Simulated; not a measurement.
## Geometry relaxation, with input and output: MgH$_{16}$Cl$_{2}$O$_{8}$ (part 3 of 3)

Continued. System: MgH$_{16}$Cl$_{2}$O$_{8}$ (disordered cell, 27 atoms in the cell). Method: DFT PBE-D3(BJ), scalar-relativistic, plane waves, PAW, no spin polarisation; cutoff 420 eV, 1×1×1 k-mesh, Fermi–Dirac smearing of 0.05 eV. The run did not end well. It belongs to a series of runs on one base structure; here: start relaxed.

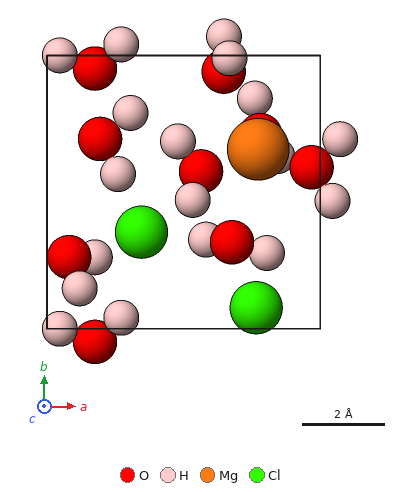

Figure 1. The geometry at step 12 of the log (spheres-only view of the cell of the calculation, along the c axis).

Trajectory as extended XYZ, continued
```
27
Lattice="6.7387 0.0000 0.0000 0.0000 6.7387 0.0000 0.0000 0.0000 6.7387" Properties=species:S:1:pos:R:3:forces:R:3 step=8 energy=-8883.36729
O     0.8644   -0.5278    4.7350    0.2270   0.4535  -0.3495
H     0.2395    0.2335    4.8994    0.1416  -0.7203   0.1057
H     1.7268   -0.1043    4.5923    0.0025   0.2031   0.1863
O     4.0730   -0.1856    2.5030    0.2239   0.3069  -0.1661
H     4.0993    0.1602    3.4547    0.4249  -0.3252  -0.1086
H     4.0774    0.6970    1.9705   -0.0166  -0.4545   0.1014
O     4.1867    2.2122    1.2780    0.2076  -0.1942  -0.1589
H     5.1569    2.1606    1.2168    0.1450  -0.2808  -0.2469
H     3.8574    2.1136    0.3154   -0.0822   0.2467   0.2398
O     4.3359    3.9125    3.5891   -1.4348  -0.0672   0.8310
H     4.0073    3.1165    4.1708    0.3713   0.6100  -0.5810
H     3.6635    4.5802    3.8552    0.0150  -0.3701   0.0349
O    -0.0315    3.6683    4.6417    1.1155  -0.1447  -1.3296
H     0.6200    4.4103    4.4650   -0.7601  -0.3909   0.5732
H     0.4325    2.8896    4.2010   -0.7305   0.9011   1.0243
O     4.8572    4.7813    6.7420    0.2044   0.1546   0.1656
H     5.4040    4.3782    6.0061    0.0587  -0.0776   0.4820
H     4.5196    5.6337    6.3039    0.6446  -0.0188   0.1632
O     0.7657    1.7764    2.1107   -0.0824   0.1015  -0.1300
H     1.4915    1.9913    1.4937   -0.2183  -0.0696  -0.3367
H     0.7560    0.8068    2.0988    0.0006  -0.0365   0.1986
O     1.7766    4.6351    2.4277    0.2060   0.1082  -0.5000
H     2.4038    5.2364    1.9704   -0.4347  -0.0365   0.2114
H     2.1595    3.7537    2.2639   -0.1558   0.0692   0.0537
Mg    5.1335    4.7789    2.0316   -0.2029   0.0140  -0.2337
Cl    5.0181    0.6260    5.3411   -0.0072  -0.2403  -0.3053
Cl    2.4756    2.3364    5.5390    0.1368   0.2584   0.0753
27
Lattice="6.7387 0.0000 0.0000 0.0000 6.7387 0.0000 0.0000 0.0000 6.7387" Properties=species:S:1:pos:R:3:forces:R:3 step=9 energy=-8884.30709
O     0.9446   -0.5197    4.6251    0.5144   1.2677   0.0489
H     0.2375    0.1368    4.9364    0.5206  -0.9152  -0.2632
H     1.7824    0.0097    4.6623   -0.7005  -0.2917   0.1190
O     4.1282   -0.2234    2.4749    0.1036   0.1310   0.1140
H     4.2378    0.1025    3.4316    0.2431  -0.2266  -0.1072
H     4.1128    0.6488    1.9538    0.0270  -0.0847  -0.0558
O     4.2742    2.1710    1.2783    0.3393  -0.0469  -0.5560
H     5.2343    2.0467    1.1049   -0.2885  -0.1084  -0.1604
H     3.8220    2.1826    0.3509    0.2657   0.0770   0.5501
O     4.1837    3.9290    3.6061   -0.9951   0.0235   0.4992
H     3.9341    3.1328    4.2073    0.2828   0.5646  -0.5561
H     3.5003    4.5678    3.8981   -0.0045  -0.2409  -0.0049
O    -0.1235    3.7349    4.5565    1.9302  -0.7141  -0.7954
H     0.6055    4.4329    4.5186   -1.0075  -0.2971   0.2726
H     0.4411    2.9098    4.3264   -1.2514   1.3876   0.7476
O     4.9375    4.7919    6.8174    0.2786   0.2902  -0.3698
H     5.4747    4.3216    6.1159   -0.0019  -0.0345   0.2701
H     4.7120    5.6707    6.3430    0.4282  -0.1598   0.0957
O     0.7220    1.7925    2.0505    0.2302  -0.4538  -0.4644
H     1.3842    1.9518    1.3331   -0.5148  -0.1750   0.0942
H     0.7631    0.8198    2.1977    0.0432   0.6058   0.1216
O     1.6930    4.6397    2.3346    0.1250   0.0599  -0.3847
H     2.3425    5.2691    1.9643   -0.3043  -0.0107   0.1107
H     2.1355    3.7758    2.2477   -0.2139   0.0305  -0.0005
Mg    5.0791    4.7724    2.0376    0.0357  -0.5706   0.5131
Cl    5.0340    0.5706    5.2587   -0.0609  -0.1237  -0.0835
Cl    2.4775    2.4329    5.5851   -0.0237   0.0157   0.2451
27
Lattice="6.7387 0.0000 0.0000 0.0000 6.7387 0.0000 0.0000 0.0000 6.7387" Properties=species:S:1:pos:R:3:forces:R:3 step=10 energy=-8885.02771
O     1.0182   -0.4681    4.5186    0.6464   1.5059   0.5241
H     0.2491    0.0562    4.9285    0.5588  -0.7269  -0.4872
H     1.8062    0.1101    4.7588   -0.9387  -0.6327  -0.1890
O     4.1875   -0.2611    2.4839    0.0465   0.1401  -0.0725
H     4.3216    0.0695    3.4336    0.1708  -0.1824  -0.0795
H     4.1799    0.6059    1.9487    0.0749  -0.2547   0.0879
O     4.3740    2.1458    1.2750    0.2981   0.1050  -0.5450
H     5.3054    1.9676    1.0057   -0.2920  -0.0524  -0.0074
H     3.8391    2.2110    0.3975    0.3474  -0.0301   0.5633
O     4.0502    3.9311    3.6196   -0.7453   0.0298   0.2872
H     3.8304    3.1651    4.2410    0.2114   0.1910  -0.2992
H     3.3762    4.5776    3.8951   -0.1224   0.0054   0.0721
O    -0.1621    3.8135    4.5118    1.2182  -0.6296  -0.2635
H     0.5675    4.4941    4.5335   -0.5850   0.1153   0.0731
H     0.4037    2.9831    4.4391   -0.9068   0.8659   0.2881
O     5.0471    4.7897    6.8470    0.2157   0.2093  -0.0446
H     5.5480    4.2783    6.1507   -0.0032   0.0632   0.1979
H     4.8764    5.6791    6.3720    0.2758  -0.2374   0.1126
O     0.6314    1.7961    1.9228    0.4713  -1.7910   0.4391
H     1.2806    1.8777    1.1852   -0.2907  -0.0796  -0.0200
H     0.8194    0.8719    2.3230   -0.3720   1.8473  -0.5949
O     1.5787    4.6472    2.1942    0.8460   0.0139  -0.3698
H     2.2935    5.2909    1.9668   -0.7115  -0.2576   0.1616
H     2.0635    3.7917    2.2139   -0.5391   0.2954  -0.0723
Mg    5.0908    4.6766    2.1058    0.2465  -0.4847   0.0866
Cl    5.0520    0.5377    5.2429    0.0294   0.0049   0.0011
Cl    2.4415    2.4326    5.7021   -0.1500  -0.0336   0.1498
27
Lattice="6.7387 0.0000 0.0000 0.0000 6.7387 0.0000 0.0000 0.0000 6.7387" Properties=species:S:1:pos:R:3:forces:R:3 step=11 energy=-8885.69191
O     1.1084   -0.3841    4.4393    0.4648   0.8632   0.4784
H     0.2852    0.0167    4.8559    0.2955  -0.3237  -0.3601
H     1.8214    0.1946    4.8319   -0.5480  -0.4109  -0.2885
O     4.2623   -0.3277    2.4887    0.0934   0.2983  -0.1435
H     4.4106   -0.0003    3.4337    0.1036  -0.1271  -0.0895
H     4.2713    0.5427    1.9539    0.0530  -0.4916   0.2613
O     4.4798    2.1262    1.2922    0.1217   0.2377  -0.4267
H     5.3684    1.8904    0.9415   -0.1412   0.0122   0.0712
H     3.8811    2.2210    0.4707    0.2893  -0.0918   0.4378
O     3.9110    3.9041    3.6155   -0.6124   0.2349   0.2288
H     3.7117    3.1846    4.2860    0.1514   0.0404  -0.2598
H     3.2940    4.6049    3.9038    0.0250  -0.1029  -0.0332
O    -0.1827    3.9121    4.4671    0.3025  -0.2949  -0.0300
H     0.5346    4.5903    4.5214   -0.1621   0.2769  -0.0570
H     0.3436    3.0787    4.5352   -0.3480   0.2876   0.0254
O     5.1592    4.7831    6.8988    0.1356   0.0892  -0.0004
H     5.6256    4.2631    6.1904   -0.0216   0.1207   0.1305
H     5.0180    5.6808    6.4442    0.1653  -0.1900   0.0474
O     0.5955    1.7986    1.8656    0.4139  -1.1535   0.1443
H     1.1756    1.7641    1.0628   -0.2228   0.0666   0.1809
H     0.7976    0.9505    2.3654   -0.2665   1.0967  -0.4559
O     1.4554    4.6676    2.0641    0.8573   0.2407  -0.2429
H     2.2018    5.3112    1.9634   -0.8379  -0.3354   0.0877
H     1.9214    3.8067    2.0960   -0.4692   0.1287  -0.0821
Mg    5.1346    4.5558    2.1477    0.2510  -0.4941   0.2384
Cl    5.1109    0.5212    5.2581    0.0083   0.0711   0.0299
Cl    2.3739    2.4138    5.8234   -0.1010  -0.0487   0.1068
27
Lattice="6.7387 0.0000 0.0000 0.0000 6.7387 0.0000 0.0000 0.0000 6.7387" Properties=species:S:1:pos:R:3:forces:R:3 step=12 energy=-8886.14674
O     1.1838   -0.3205    4.3784    0.1792   0.4728   0.2554
H     0.3171    0.0034    4.7651    0.2133  -0.1091  -0.2230
H     1.8310    0.2745    4.8398   -0.2908  -0.2589  -0.1850
O     4.3572   -0.3965    2.5081    0.0730   0.3520  -0.1122
H     4.4988   -0.0669    3.4492    0.0797  -0.0736  -0.0476
H     4.3639    0.4702    1.9776    0.0892  -0.6021   0.3114
O     4.5617    2.1357    1.3249    0.0199   0.2381  -0.3069
H     5.4234    1.8705    0.9301   -0.0688  -0.0144   0.1244
H     3.9204    2.2014    0.5435    0.2496   0.0194   0.3246
O     3.7981    3.8817    3.6032   -0.5633   0.3007   0.2113
H     3.5929    3.1790    4.2833    0.1399   0.0102  -0.1723
H     3.2292    4.6219    3.9030    0.1612  -0.1955  -0.1027
O    -0.2140    3.9838    4.4343    0.0129  -0.1229  -0.2054
H     0.4892    4.6763    4.4745   -0.0056   0.1852  -0.0398
H     0.3001    3.1547    4.5496   -0.1362   0.1002   0.0098
O     5.2602    4.7765    6.9686    0.0502   0.0322  -0.0937
H     5.6808    4.2576    6.2352   -0.0710   0.1558   0.2153
H     5.1246    5.6782    6.5312    0.1263  -0.1921   0.0783
O     0.5478    1.7690    1.8022    0.4597  -0.2995  -0.2583
H     1.1805    1.7649    1.0317   -0.3421   0.0481   0.2219
H     0.8068    0.9989    2.3552   -0.1443   0.2951  -0.0479
O     1.3094    4.6824    1.9532    0.5150   0.3156  -0.0868
H     2.0596    5.3236    1.9467   -0.7330  -0.3334   0.0292
H     1.7520    3.8162    1.9992   -0.2358  -0.0191  -0.0837
Mg    5.2078    4.4276    2.2212    0.2359  -0.3345   0.1443
Cl    5.1580    0.5219    5.2909    0.0536   0.0474   0.0013
Cl    2.3296    2.3850    5.9168   -0.0679  -0.0176   0.0372
27
Lattice="6.7387 0.0000 0.0000 0.0000 6.7387 0.0000 0.0000 0.0000 6.7387" Properties=species:S:1:pos:R:3:forces:R:3 step=13 energy=-8886.46841
O     1.2336   -0.2699    4.3170    0.0538   0.1782   0.1071
H     0.3464    0.0171    4.6782    0.1229   0.0149  -0.1020
H     1.8456    0.2989    4.8467   -0.1555  -0.1135  -0.1600
O     4.4447   -0.4612    2.5435    0.1254   0.3333  -0.1001
H     4.5853   -0.1255    3.4780    0.0616  -0.0361   0.0348
H     4.4522    0.3945    2.0164    0.0323  -0.5742   0.2637
O     4.6273    2.1773    1.3731    0.1158   0.2062  -0.2003
H     5.4714    1.8574    0.9778   -0.0345   0.0604   0.1494
H     3.9849    2.2415    0.6038    0.0834   0.0199   0.2216
O     3.7098    3.8664    3.5790   -0.3778   0.3753   0.2064
H     3.5298    3.1825    4.2789    0.0514  -0.0194  -0.1296
H     3.2073    4.6434    3.9101    0.2159  -0.3042  -0.1833
O    -0.2404    4.0317    4.3348   -0.1100  -0.1012  -0.0693
H     0.4490    4.7367    4.4109    0.0327   0.0419  -0.1085
H     0.2506    3.2076    4.5450   -0.0492   0.0988  -0.0750
O     5.3136    4.7642    7.0192    0.0057   0.0305  -0.2557
H     5.7030    4.2562    6.2667   -0.1161   0.1216   0.3022
H     5.2030    5.6739    6.6051    0.0647  -0.1475   0.0775
O     0.5605    1.8004    1.7841    0.2741  -0.0627  -0.6139
H     1.1384    1.7230    0.9695   -0.2721   0.1706   0.3660
H     0.7967    1.0461    2.3495    0.0291  -0.0838   0.2312
O     1.1575    4.6523    1.9008    0.2782   0.3908  -0.0721
H     1.8644    5.3325    1.9461   -0.5665  -0.3330   0.0391
H     1.6343    3.8054    1.9111   -0.1347  -0.1045  -0.0551
Mg    5.2854    4.3139    2.2779    0.2228  -0.2080   0.1182
Cl    5.2110    0.5334    5.3210    0.0859   0.0458   0.0177
Cl    2.3048    2.3712    5.9724   -0.0389   0.0006  -0.0099
27
Lattice="6.7387 0.0000 0.0000 0.0000 6.7387 0.0000 0.0000 0.0000 6.7387" Properties=species:S:1:pos:R:3:forces:R:3 step=14 energy=-8886.71011
O     1.2523   -0.2418    4.2449    0.1127   0.0981  -0.0715
H     0.3694    0.0448    4.6129   -0.0212   0.0478   0.0029
H     1.8647    0.3143    4.7847   -0.0897  -0.0934  -0.1023
O     4.5499   -0.5185    2.6042    0.0769   0.2218   0.0077
H     4.6876   -0.1626    3.5287    0.0701  -0.0233   0.1026
H     4.5214    0.3152    2.0689    0.0798  -0.3756   0.1069
O     4.6845    2.2436    1.4268    0.1186   0.0402  -0.1788
H     5.5044    1.8746    1.0176   -0.0758   0.0469   0.1785
H     4.0178    2.2911    0.6852    0.0591   0.0840   0.1432
O     3.6626    3.8615    3.5508   -0.2812   0.2653   0.1203
H     3.4823    3.1771    4.2450    0.0012  -0.0026  -0.0344
H     3.1956    4.6528    3.8941    0.2378  -0.2697  -0.1419
O    -0.2787    4.0482    4.2556    0.1520  -0.1566   0.0452
H     0.4113    4.7577    4.3158   -0.0454  -0.0723  -0.0151
H     0.2088    3.2267    4.4953   -0.1016   0.1853  -0.0326
O     5.3170    4.7536    7.0635   -0.1078   0.1776  -0.3548
H     5.6840    4.2481    6.3066   -0.0933   0.0150   0.2534
H     5.2595    5.6726    6.6683    0.0234  -0.1544   0.1078
O     0.5374    1.7760    1.7461    0.5858  -0.1878  -0.3127
H     1.1797    1.7492    0.9726   -0.3968   0.0859   0.2866
H     0.8476    1.0929    2.3744   -0.0930   0.0783   0.0352
O     1.0007    4.6278    1.8124    0.4165   0.4765   0.1294
H     1.6804    5.3152    2.0088   -0.6752  -0.5027  -0.0421
H     1.4822    3.7824    1.8419   -0.0424  -0.0390  -0.0666
Mg    5.3791    4.2275    2.3334    0.0113   0.0198  -0.1454
Cl    5.2806    0.5632    5.3639    0.0820   0.0471  -0.0002
Cl    2.2877    2.3774    5.9945   -0.0046  -0.0125  -0.0211
27
Lattice="6.7387 0.0000 0.0000 0.0000 6.7387 0.0000 0.0000 0.0000 6.7387" Properties=species:S:1:pos:R:3:forces:R:3 step=15 energy=-8886.86293
O     1.2565   -0.2128    4.1638    0.1327  -0.0699  -0.1383
H     0.3870    0.0628    4.5697   -0.1064   0.0925   0.0135
H     1.8845    0.2976    4.7250   -0.0001   0.0180  -0.0701
O     4.6214   -0.5437    2.6611    0.1181   0.0946   0.0642
H     4.7813   -0.1778    3.5783    0.0469   0.0015   0.1155
H     4.5922    0.2727    2.1146    0.0258  -0.1952   0.0044
O     4.7207    2.2825    1.4642    0.1319  -0.0136  -0.1583
H     5.5344    1.8819    1.0736   -0.0179   0.0399   0.1403
H     4.0597    2.3285    0.7221    0.0005   0.0415   0.0898
O     3.6268    3.8592    3.5225   -0.1645   0.1933   0.0931
H     3.4518    3.1723    4.2142   -0.0320  -0.0100  -0.0154
H     3.2174    4.6638    3.8993    0.1705  -0.2014  -0.1144
O    -0.2903    4.0505    4.2282    0.1815  -0.0627   0.2022
H     0.4010    4.7599    4.2795   -0.1186  -0.1440   0.0076
H     0.1887    3.2353    4.4983   -0.0735   0.1155  -0.0234
O     5.2429    4.7596    7.0533   -0.1047   0.3605  -0.2760
H     5.6228    4.2448    6.3152   -0.0597  -0.0771   0.0928
H     5.2770    5.6872    6.6737   -0.0537  -0.2178   0.1206
O     0.5735    1.7688    1.7508    0.4232  -0.1858  -0.3300
H     1.1719    1.7183    0.9470   -0.2611   0.0865   0.2751
H     0.9076    1.1024    2.3843   -0.0729   0.0455   0.0590
O     0.8908    4.6096    1.7883    0.4839   0.5577   0.1854
H     1.5198    5.3007    2.1131   -0.6747  -0.6011  -0.1472
H     1.4009    3.7778    1.7728   -0.0712   0.0145  -0.0287
Mg    5.3894    4.2058    2.3270   -0.0080   0.0913  -0.1432
Cl    5.3496    0.6055    5.3864    0.0809   0.0140   0.0100
Cl    2.2910    2.3576    5.9905    0.0225   0.0120  -0.0285
```

Outcome

- outcome: not converged
- wall time: 21 s
- peak memory: 0.45 GiB

Diagnosis

The run did not converge: “geometry relaxation did not converge after 15 steps: max|allowed force component| = 6.75e-1 eV/Å (threshold 3.0e-1). Raise `relax.max_steps` over both its present limit and 15, loosen `relax.f_tol`, or start from a geometry closer to equilibrium …” Its last values aren't those of a finished run. The input asks for low accuracy.

Hardware: one thread of AMD EPYC 9R14 (Zen 4). The host was shared, and the program was a development build.
